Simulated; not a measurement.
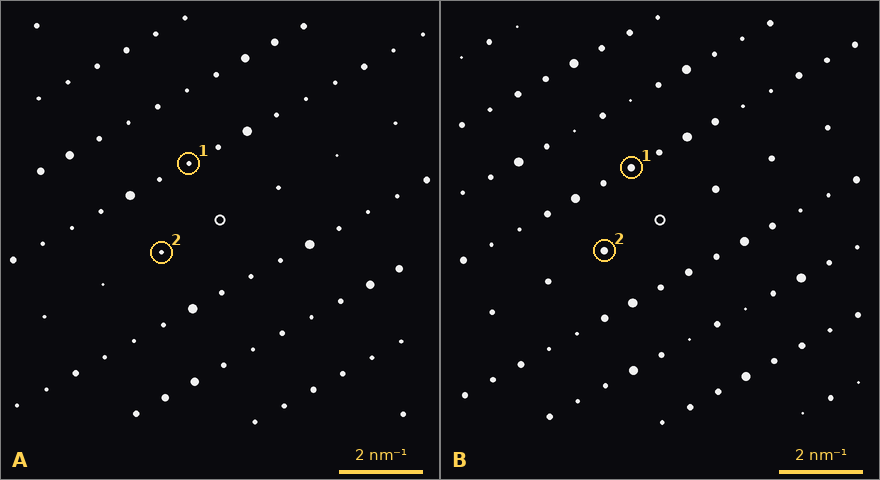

Kinematic electron diffraction patterns (120 kV, B = 0.5 Å², same scale) along [100] of the run's own cell, for the start and the end of one relaxation of HfAlCl5 with DFT, PAW plane waves, r2scan. k mesh 6×6×2. The start is a generated model structure, and the relaxation ends in the nearest stationary point of its symmetry, not necessarily the ground state. Spot 1 is 0 -1 0 and spot 2 is 0 0 -2 in both.

Start structure:

```
Hf Al Cl
1.0
     4.62198    0.00000    0.00000
     2.31099   -6.35446    0.00000
     0.00000    0.00000  -12.30008
Hf Al Cl
2 2 10
Direct
  0.50000 0.00000 0.00000
  0.50000 0.00000 0.50000
  0.20590 0.58820 0.75000
  0.79410 0.41180 0.25000
  0.32960 0.34080 0.88240
  0.67040 0.65920 0.38240
  0.67040 0.65920 0.11760
  0.32960 0.34080 0.61760
  0.07310 0.85380 0.88440
  0.92690 0.14620 0.38440
  0.92690 0.14620 0.11560
  0.07310 0.85380 0.61560
  0.69230 0.61540 0.75000
  0.30770 0.38460 0.25000
```

**Which pattern belongs to the start structure, and which to the relaxed one?**

A is the start: its cell gives d(1) = 6.354 Å, d(2) = 6.150 Å and an angle of 90.0°. B is the relaxed structure, with d(1) = 6.901 Å (+8.6 %), d(2) = 6.437 Å (+4.7 %) and 90.0°.

**Name reflections whose intensity changes strongly on relaxation.**

0 0 4 goes from 0.12 to 22 % of the strongest spot; 0 0 2 goes from 5.4 to 41 % of the strongest spot; 0 1 0 goes from 7.2 to 45 % of the strongest spot.

**What did the relaxation do to the structure and the energy?**

The volume changed by +7.7 % to 27.80 Å³ an atom; with the mean shift removed, the atoms moved by up to 0.65 Å relative to the cell; the space group stayed Cmcm (No. 63); the free energy fell by 130 meV an atom. Relaxed cell: a = 4.381 Å, b = 7.241 Å, c = 12.873 Å, α = 90.00°, β = 90.00°, γ = 72.39°.

Run time: the run behind this (14 atoms in its input) took 20 min of wall time on 2 threads of Intel Xeon Platinum 8259CL (Skylake/Cascade Lake), with a peak memory of 1.9 GiB. Command: `dft run input.yaml --threads 2 --pin off --max-ram 2560MiB --backend cpu --events-out ev --progress --plain --runs-dir out`. The host was shared, and the program was a development build.
